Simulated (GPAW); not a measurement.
## Core-hole calculation of the N K edge in Ta2N (P-3m1)

Aim: the near-edge shape at the N K edge of Ta2N (P-3m1), and what the core hole does to it.

Method: X-ray absorption from dipole matrix elements to empty bands, plane-wave PAW PBE, without spin-orbit coupling, in GPAW 26.7.0.

## Step 1: Set-up

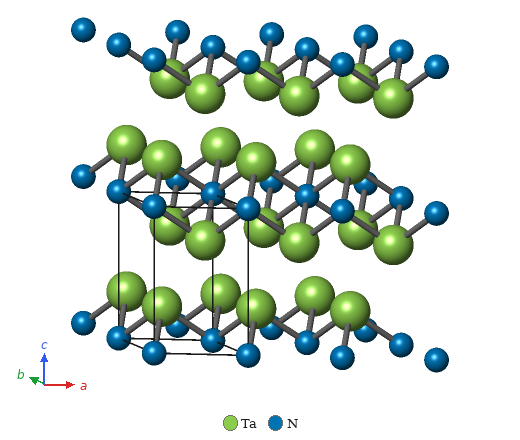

The starting structure, seen slightly off an axis (tantalum green, nitrogen blue). 3×2×2 cells are drawn. Bonds to atoms that aren't drawn are left out. Some periodic images of atoms are drawn too.

Structure file:

```xyz
3
Lattice="3.1129 0.0000 0.0000 -1.5564 2.6958 0.0000 0.0000 0.0000 4.8698" Properties=species:S:1:pos:R:3 pbc="T T T"
Ta    0.0000    1.7972    1.2404
Ta    1.5564    0.8986    3.6294
N     0.0000    0.0000    0.0000
```

## Step 2: Ground state of the crystal

The ground state comes first: it tells whether the system has a gap, which decides how the excited electron is treated.

File scf.py:

```python
import numpy as np
from ase import Atoms
from ase.parallel import parprint, paropen
from gpaw import GPAW, PW, FermiDirac, Mixer, MixerDif, setup_paths
from gpaw.test import gen
setup_paths.insert(0, '.')
gen('N', name='nch1s', xcname='PBE', corehole=(1, 0, 0), write_xml=True)
from gpaw.mpi import world
world.barrier()

atoms = Atoms('Ta2N',
    cell=[[3.11286151, 0, 0],
     [-1.55643075, 2.69581714, 0],
     [0, 0, 4.869841]],
    scaled_positions=[[0.33333333, 0.66666667, 0.254711],
     [0.66666667, 0.33333333, 0.745289],
     [0, 0, 0]],
    pbc=True)
atoms.calc = calc = GPAW(legacy_gpaw=True, mode=PW(500, force_complex_dtype=True), xc='PBE', setups={2: 'nch1s'},
    kpts={'size': (9, 9, 5), 'gamma': True}, occupations=FermiDirac(0.05),
    charge=0, mixer=Mixer(0.1, 5, 50), maxiter=150,
    convergence={'density': 0.0001, 'eigenstates': 1e-6}, txt='scf.txt')
energy = atoms.get_potential_energy() + calc.get_reference_energy()
ef = calc.get_fermi_level()
out = dict(energy=energy, fermi=ef, forces=atoms.get_forces().tolist())
parprint(f'all-electron energy {energy:.4f} eV, Fermi level {ef:.4f} eV')
ev = np.array([[calc.get_eigenvalues(k, s) for k in range(len(calc.get_ibz_k_points()))] for s in range(calc.get_number_of_spins())])
out['homo'], out['lumo'], out['counts'] = ev[ev < ef].max(), ev[ev > ef].min(), sorted(set((ev < ef).sum((0, 2)).tolist()))
out['filled'] = (ev[:, 0] < ef).sum(1).tolist()
import json
with paropen('out.json', 'w') as f:
    json.dump(out, f)
```

Launch:

```
> OMP_NUM_THREADS=1 mpirun -n 4 gpaw python scf.py
```

Numbers of over 12 decimals in the logs are rounded to 6 here.

The log of the run:

```text
Input parameters:
  convergence: {density: 0.0001,
                eigenstates: 1e-06}
  kpts: {gamma: True,
         size: (9, 9, 5)}
  maxiter: 150
  mixer: {backend: pulay,
          beta: 0.1,
          method: separate,
          nmaxold: 5,
          weight: 50}
  mode: {ecut: 500.0,
         force_complex_dtype: True,
         name: pw}
  occupations: {fixmagmom: False,
                name: fermi-dirac,
                width: 0.05}
  setups: {2: nch1s}
  xc: PBE

Initialize ...

[... PAW data sets ...]

Reference energy: -849826.604399  # eV

Spin-paired calculation

[... convergence settings ...]
Symmetries present (total): 2
  [... symmetry matrices ...]

405 k-points: 9 x 9 x 5 Monkhorst-Pack grid
203 k-points in the irreducible part of the Brillouin zone
       k-points in crystal coordinates                weights
   0:     0.00000000    0.00000000    0.00000000          1/405
   1:     0.00000000    0.00000000    0.20000000          2/405
   2:     0.00000000    0.00000000    0.40000000          2/405
   3:     0.00000000    0.11111111   -0.40000000          2/405
   4:     0.00000000    0.11111111   -0.20000000          2/405
   5:     0.00000000    0.11111111    0.00000000          2/405
   6:     0.00000000    0.11111111    0.20000000          2/405
   7:     0.00000000    0.11111111    0.40000000          2/405
   8:     0.00000000    0.22222222   -0.40000000          2/405
   9:     0.00000000    0.22222222   -0.20000000          2/405
          ...
 202:     0.44444444    0.44444444    0.40000000          2/405

Wave functions: Plane wave expansion
  Cutoff energy: 500.000 eV
  Number of coefficients (min, max): 1023, 1085
  Pulay-stress correction: 0.000000 eV/Ang^3 (de/decut=0.000000)
  Using FFTW library
  Wavefunction extrapolation:
    Improved wavefunction reuse through dual PAW basis

Occupation numbers: Fermi-Dirac:
  width: 0.0500  # eV

Eigensolver
   Davidson(niter=2)

Densities:
  Coarse grid: 18*18*27 grid
  Fine grid: 36*36*54 grid
  Total Charge: 0.000000

Density mixing:
  Method: separate
  Backend: pulay
  Linear mixing parameter: 0.1
  old densities: 5
  Width of damping distribution: 1.1
  Damping of long wavelength oscillations: 50

[... Hamiltonian set-up ...]
Number of atoms: 3
Number of atomic orbitals: 30
Number of bands in calculation: 23
Number of valence electrons: 31
Bands to converge: occupied

... initialized

Initializing position-dependent things.

Density initialized from atomic densities
Creating initial wave functions:
  23 bands from LCAO basis set

            Ta

         Ta

       N

Atomic positions and initial magnetic moments

Positions:
   0 Ta    -0.000000    1.797211    1.240402    ( 0.0000,  0.0000,  0.0000)
   1 Ta     1.556431    0.898606    3.629439    ( 0.0000,  0.0000,  0.0000)
   2 N      0.000000    0.000000    0.000000    ( 0.0000,  0.0000,  0.0000)

Unit cell:
           periodic     x           y           z      points  spacing
  1. axis:    yes    3.112862    0.000000    0.000000    18     0.1498
  2. axis:    yes   -1.556431    2.695817    0.000000    18     0.1498
  3. axis:    yes    0.000000    0.000000    4.869841    27     0.1804

  Lengths:   3.112862   3.112862   4.869841
  Angles:   90.000000  90.000000 120.000000

Effective grid spacing dv^(1/3) = 0.1672

iter:   1   -31.381262
iter:   2   -30.657265   -1.05  -1.11
iter:   3   -30.053199   -1.14  -1.22
iter:   4   -30.014069   -2.02  -1.48
iter:   5   -29.995777   -1.58  -1.57
iter:   6   -30.011854   -2.02  -2.03
iter:   7   -29.996281   -3.10  -2.35
iter:   8   -30.006590   -2.95  -2.60
iter:   9   -29.991738c  -2.59  -2.36
iter:  10   -29.991302c  -3.99  -3.10
iter:  11   -29.991229c  -5.14  -3.47
iter:  12   -29.991223c  -6.08c -3.64
iter:  13   -29.991236c  -5.60  -3.73
iter:  14   -29.991230c  -5.88  -3.91
iter:  15   -29.991226c  -6.41c -4.19c

Converged after 15 iterations.

Dipole moment: (0.000000, -0.000000, -0.000000) |e|*Ang

Energy contributions relative to reference atoms: (reference = -849826.604399)

Kinetic:        +21.239937
Potential:      -23.588599
External:        +0.000000
XC:             -27.156381
Entropy (-ST):   -0.013492
Local:           -0.479436
SIC:             +0.000000
--------------------------
Free energy:    -29.997972
Extrapolated:   -29.991226

Showing only first 2 kpts
 Kpt  Band  Eigenvalues  Occupancy
  0    13     12.74406    2.00000
  0    14     13.16461    1.98509
  0    15     13.16462    1.98509
  0    16     13.66487    0.01195

  1    13     12.11102    2.00000
  1    14     12.77387    1.99999
  1    15     12.77388    1.99999
  1    16     14.07027    0.00000

Fermi level: 13.40917

No gap
No difference between direct/indirect transitions

Forces in eV/Ang:
  0 Ta    0.00004   -0.00003    0.06644
  1 Ta   -0.00004    0.00003   -0.06644
  2 N     0.00000    0.00000    0.00000
Scalar-relativistic atomic PBE calculation for N (Nitrogen, Z=7)
Core hole in 1s state (1s occupation: 2.0)
300 radial gridpoints.
|------------------------------------------------|
|------------------------------------------------|
[... the atom generator's iteration count ...]

Energy contributions:
-------------------------
Kinetic:      +54.339986
XC:            -6.566540
Potential:   -102.225710
-------------------------
Total:        -54.452265

state      eigenvalue         ekin         rmax
-----------------------------------------------
1s^2.0 :   -14.137683    22.057244        0.148
2s^2.0 :    -0.682897     2.376541        1.013
2p^3.0 :    -0.260504     1.824138        0.974
-----------------------------------------------
(units: Bohr and Hartree)

Generating PAW setup
Kinetic energy of the core from tauc = 44.141722
Cutoffs:
rc(s)=1.140
rc(p)=1.000
rc(d)=1.090
rc(vbar)=1.120
rc(comp)=1.090
rc(nct)=1.140

Kinetic energy of the core states: 44.114489
Charge: 0.0
Core electrons: 2.0
Valence electrons: 5.0
Pseudo-core charge: 0.012446
Shape function alpha=8.417
Pseudo-electron charge 5.019651
state    eigenvalue         norm
--------------------------------
2s(2) :    -0.682897     1.073459
*s    :     0.317103
2p(3) :    -0.260504     0.953429
*p    :     0.739496
*d    :     0.000000
--------------------------------

Diagonalizing with gridspacing h=0.050

state   all-electron     PAW
-------------------------------
2s:      -0.682897    -0.683965
2p:      -0.260504    -0.262602
*d:                    0.047814
*f:                    0.075943
-------------------------------
all-electron energy -849856.5956 eV, Fermi level 13.4092 eV
```

Wall time 20 s (4 MPI ranks of Intel Xeon 6975P-C (Granite Rapids), shared host); peak memory 0.21 GiB.

The mesh shows no gap, so the system is treated as a metal and the core electron is put at the Fermi level (neutral cell).

## Step 3: Spectrum without a core hole, N atom 3

Without a hole the spectrum is the empty density of states of the right symmetry on the absorber, weighted by matrix elements. It needs only the small cell and serves as the baseline. The data set with a hole of occupation 0 only carries the core orbital.

The absorber has 6 Ta at 2.18 Å (octahedral, site symmetry -3m).

File xas.py:

```python
import numpy as np
from ase import Atoms
from ase.parallel import parprint, paropen
from gpaw import GPAW, PW, FermiDirac, Mixer, MixerDif, setup_paths
from gpaw.test import gen
setup_paths.insert(0, '.')
gen('N', name='nch1s', xcname='PBE', corehole=(1, 0, 0), write_xml=True)
from gpaw.mpi import world
world.barrier()

atoms = Atoms('Ta2N',
    cell=[[3.11286151, 0, 0],
     [-1.55643075, 2.69581714, 0],
     [0, 0, 4.869841]],
    scaled_positions=[[0.33333333, 0.66666667, 0.254711],
     [0.66666667, 0.33333333, 0.745289],
     [0, 0, 0]],
    pbc=True)
atoms.calc = calc = GPAW(legacy_gpaw=True, mode=PW(500, force_complex_dtype=True), xc='PBE', setups={2: 'nch1s'},
    kpts={'size': (12, 12, 7), 'gamma': True}, occupations=FermiDirac(0.1),
    charge=0, mixer=Mixer(0.1, 5, 50), maxiter=150,
    convergence={'density': 0.0001, 'eigenstates': 1e-6}, txt='scf.txt')
energy = atoms.get_potential_energy() + calc.get_reference_energy()
ef = calc.get_fermi_level()
out = dict(energy=energy, fermi=ef, forces=atoms.get_forces().tolist())
parprint(f'all-electron energy {energy:.4f} eV, Fermi level {ef:.4f} eV')
ev = np.array([[calc.get_eigenvalues(k, s) for k in range(len(calc.get_ibz_k_points()))] for s in range(calc.get_number_of_spins())])
out['homo'], out['lumo'], out['counts'] = ev[ev < ef].max(), ev[ev > ef].min(), sorted(set((ev < ef).sum((0, 2)).tolist()))
out['filled'] = (ev[:, 0] < ef).sum(1).tolist()

from ase.units import Ha
from gpaw.xas import dipole_matrix_elements
nb = int(calc.get_number_of_electrons() / 2) + 38
top = nb
nscf = calc.fixed_density(kpts={'size': (7, 7, 4), 'gamma': True},
    convergence={'eigenstates': 1.0}, txt='nscf.txt')
nscf.diagonalize_full_hamiltonian(nbands=nb)
cell = atoms.cell.array
ops = [cell.T @ U.T @ np.linalg.inv(cell.T) for U in nscf.wfs.kd.symmetry.op_scc]
E = np.arange(-25, 34, 0.1)
fwhm = np.interp(E, [4, 25], [0.9, 3.5])
Y, X, zero, highest = 0, 0, 1e9, 1e9
for spin in range(nscf.get_number_of_spins()):
    wfs = nscf.wfs
    mine = wfs.bd.get_slice()  # this rank's bands
    A = dipole_matrix_elements(wfs.setups[2])
    eps = np.zeros((wfs.kd.nibzkpts, nb))
    d = np.zeros((3, A.shape[1], wfs.kd.nibzkpts, nb), complex)
    for kpt in wfs.kpt_u:
        if kpt.s == spin and 2 in kpt.P_ani:
            eps[kpt.k, mine] = kpt.eps_n * Ha
            d[:, :, kpt.k, mine] = (kpt.weight * wfs.nspins / 2) ** 0.5 * np.inner(A, kpt.P_ani[2])
    world.sum(eps)
    world.sum(d)
    T = np.einsum('amkn,bmkn->abkn', d, d.conj()).real
    T = sum(np.einsum('ai,ijkn,bj->abkn', R, T, R) for R in ops) / len(ops)
    empty = eps > ef
    zero, highest = min(zero, eps[empty].min()), min(highest, eps[:, top - 1].min())
    lines = [(eps, T, empty)] if spin == 0 else lines + [(eps, T, empty)]
for eps, T, empty in lines:
    f = np.einsum('aakn->akn', T).reshape(3, -1)
    x = eps.ravel() - zero
    w = np.interp(x, E, fwhm) / 2.35482
    g = np.exp(-0.5 * ((E[:, None] - x) / w) ** 2) / (w * (2 * np.pi) ** 0.5)
    Y = Y + (f * empty.ravel()) @ g.T
    X = X + (f * ~empty.ravel()) @ g.T
out.update(E=E.round(2).tolist(), xas=Y.tolist(), xes=X.tolist(), zero=zero, valid=highest - zero, nk=len(eps), nb=nb)
for i in range(0, len(E), 10):
    parprint(f'{E[i]:7.2f}', *(f'{v:10.3e}' for v in Y[:, i]))
import json
with paropen('out.json', 'w') as f:
    json.dump(out, f)
```

Launch:

```
> OMP_NUM_THREADS=1 mpirun -n 4 gpaw python xas.py
```

The log of the run:

```text
Input parameters:
  convergence: {density: 0.0001,
                eigenstates: 1e-06}
  kpts: {gamma: True,
         size: (12, 12, 7)}
  maxiter: 150
  mixer: {backend: pulay,
          beta: 0.1,
          method: separate,
          nmaxold: 5,
          weight: 50}
  mode: {ecut: 500.0,
         force_complex_dtype: True,
         name: pw}
  occupations: {fixmagmom: False,
                name: fermi-dirac,
[...]
*p    :     0.739496
*d    :     0.000000
--------------------------------

Diagonalizing with gridspacing h=0.050

state   all-electron     PAW
-------------------------------
2s:      -0.682897    -0.683965
2p:      -0.260504    -0.262602
*d:                    0.047814
*f:                    0.075943
-------------------------------
all-electron energy -849856.6050 eV, Fermi level 13.3805 eV
[...]
32.00  1.072e-04  1.072e-04  9.185e-05
  33.00  8.839e-05  8.839e-05  1.001e-04
[key lines of the parts left out:]
Converged after 16 iterations.
Dipole moment: (-0.000000, -0.000000, -0.000000) |e|*Ang
Free energy:    -30.021619
Fermi level: 13.38054
```

The job ended after 94 s (4 MPI ranks; peak memory 0.41 GiB).

The N K spectrum, N atom 3, no core hole (energy from the lowest empty level; intensity scaled to a mean of 1 over the first 20 eV; polarised curves are means over the symmetry-equivalent atoms):

```
E (eV)  isotropic  ε ⊥ c  ε ∥ c
  -2.0       0.00   0.00   0.00
  -0.5       0.10   0.10   0.09
   1.0       1.20   1.25   1.09
   2.5       1.60   1.42   1.97
   4.0       1.13   0.90   1.57
   5.5       1.68   1.89   1.27
   7.0       1.15   1.28   0.89
   8.5       0.93   0.78   1.23
  10.0       1.25   1.20   1.37
  11.5       0.83   0.86   0.79
  13.0       0.81   0.99   0.46
  14.5       0.76   0.80   0.67
  16.0       0.61   0.57   0.69
  17.5       0.53   0.48   0.64
  19.0       0.41   0.38   0.45
  20.5       0.41   0.37   0.50
  22.0       0.50   0.41   0.68
  23.5       0.55   0.47   0.73
  25.0       0.57   0.53   0.65
  26.5       0.60   0.64   0.53
  28.0       0.66   0.78   0.41
  29.5       0.69   0.84   0.39
  31.0       0.67   0.76   0.49
```

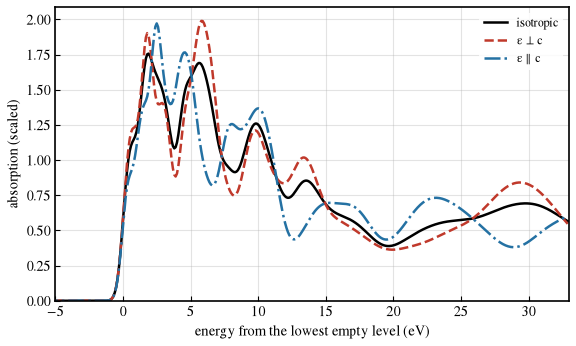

The N K edge, N atom 3, no core hole: main maxima at 1.9, 5.6 and 9.8 eV.

Main maxima below 24 eV (height): 1.9 eV (1.76), 5.6 eV (1.69), 9.8 eV (1.26) and 13.6 eV (0.85). A K edge sees empty p states; the first features are N p mixed into the empty d states of the Ta neighbours, and the broad ones above probably into the cations' higher empty bands.

The same matrix elements for filled bands give the N K emission of N atom 3 (ground-state approximation; energy from the lowest empty level, largest value 1):

```
E (eV)  emission
 -24.0      0.00
 -22.5      0.00
 -21.0      0.00
 -19.5      0.00
 -18.0      0.00
 -16.5      0.00
 -15.0      0.00
 -13.5      0.00
 -12.0      0.00
 -10.5      0.00
  -9.0      0.06
  -7.5      0.43
  -6.0      0.56
  -4.5      0.01
  -3.0      0.07
  -1.5      0.06
   0.0      0.01
   1.5      0.00
   3.0      0.00
```

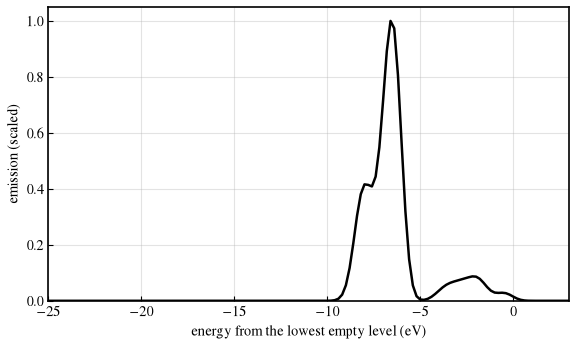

X-ray emission from the filled bands.

Emission maxima: -6.6 eV (1.00) and -2.2 eV (0.09).

## Step 4: Reference energy of the supercell

The photon energy needs a difference of total energies, so the cell and mesh of the coming hole run are first run without a hole.

Changes to scf.py since step 2:

```diff
@@ -10,12 +10,33 @@
 
-atoms = Atoms('Ta2N',
-    cell=[[3.11286151, 0, 0],
-     [-1.55643075, 2.69581714, 0],
-     [0, 0, 4.869841]],
-    scaled_positions=[[0.33333333, 0.66666667, 0.254711],
-     [0.66666667, 0.33333333, 0.745289],
-     [0, 0, 0]],
+atoms = Atoms('Ta16N8',
+    cell=[[-4.66929226, 2.69581714, 4.869841],
+     [4.66929226, -2.69581714, 4.869841],
+     [3.11286151, 5.39163429, 4.869841]],
+    scaled_positions=[[0.08568883, 0.91902217, 0.25],
+     [0.58568883, 0.41902217, 0.25],
+     [0.71068883, 0.04402217, 0.5],
+     [0.21068883, 0.54402217, 0.5],
+     [0.33568883, 0.16902217, 0.75],
+     [0.83568883, 0.66902217, 0.75],
+     [0.96068883, 0.29402217, 0],
+     [0.46068883, 0.79402217, 0],
+     [0.16431117, 0.33097783, 0.25],
+     [0.66431117, 0.83097783, 0.25],
+     [0.78931117, 0.45597783, 0.5],
+     [0.28931117, 0.95597783, 0.5],
+     [0.41431117, 0.58097783, 0.75],
+     [0.91431117, 0.08097783, 0.75],
+     [0.03931117, 0.70597783, 0],
+     [0.53931117, 0.20597783, 0],
+     [0, 0, 0],
+     [0.5, 0.5, 0],
+     [0.625, 0.125, 0.25],
+     [0.125, 0.625, 0.25],
+     [0.25, 0.25, 0.5],
+     [0.75, 0.75, 0.5],
+     [0.875, 0.375, 0.75],
+     [0.375, 0.875, 0.75]],
     pbc=True)
-atoms.calc = calc = GPAW(legacy_gpaw=True, mode=PW(500, force_complex_dtype=True), xc='PBE', setups={2: 'nch1s'},
-    kpts={'size': (9, 9, 5), 'gamma': True}, occupations=FermiDirac(0.05),
+atoms.calc = calc = GPAW(legacy_gpaw=True, mode=PW(500, force_complex_dtype=True), xc='PBE', setups={16: 'nch1s'},
+    kpts={'size': (3, 3, 3), 'gamma': True}, occupations=FermiDirac(0.1),
     charge=0, mixer=Mixer(0.1, 5, 50), maxiter=150,
```

Launch:

```
> OMP_NUM_THREADS=1 mpirun -n 4 gpaw python scf.py
```

The log of the run:

```text
Input parameters:
  convergence: {density: 0.0001,
                eigenstates: 1e-06}
  kpts: {gamma: True,
         size: (3, 3, 3)}
  maxiter: 150
  mixer: {backend: pulay,
          beta: 0.1,
          method: separate,
          nmaxold: 5,
          weight: 50}
  mode: {ecut: 500.0,
         force_complex_dtype: True,
         name: pw}
  occupations: {fixmagmom: False,
                name: fermi-dirac,
[...]
2s(2) :    -0.682897     1.073459
*s    :     0.317103
2p(3) :    -0.260504     0.953429
*p    :     0.739496
*d    :     0.000000
--------------------------------

Diagonalizing with gridspacing h=0.050

state   all-electron     PAW
-------------------------------
2s:      -0.682897    -0.683965
2p:      -0.260504    -0.262602
*d:                    0.047814
*f:                    0.075943
-------------------------------
all-electron energy -6798852.7434 eV, Fermi level 13.3506 eV
[key lines of the parts left out:]
Converged after 20 iterations.
Dipole moment: (-0.000000, -0.000000, -0.000000) |e|*Ang
Free energy:   -240.096818
Fermi level: 13.35060
```

Wall time 2.8 min (4 MPI ranks); peak memory 0.61 GiB.

Reference energy: -6798852.743 eV with the cores included.

(Continued in part 2 of 3.)

[Banner, clock and machine lines of the logs are left out without a mark of their own.]

[Logs are printed without paths, hosts, clocks, repeated set-up lines and the standing remarks that a program may print on its own settings, such as how far it seeks lower states.]

[Hosts, paths, dates, database ids (printed as entryN), source tags and the programs' standing remarks are cut or masked in the printed files.]

[Lists of maxima count a maximum above −3 eV only where it reaches 4 % of the highest in the window and stands out from its surroundings by 2 % of it (1.5 % where it reaches 55 %); shoulders and weaker maxima are passed over, and of the rest the first, up to two pre-edge ones and the few strongest are named.]
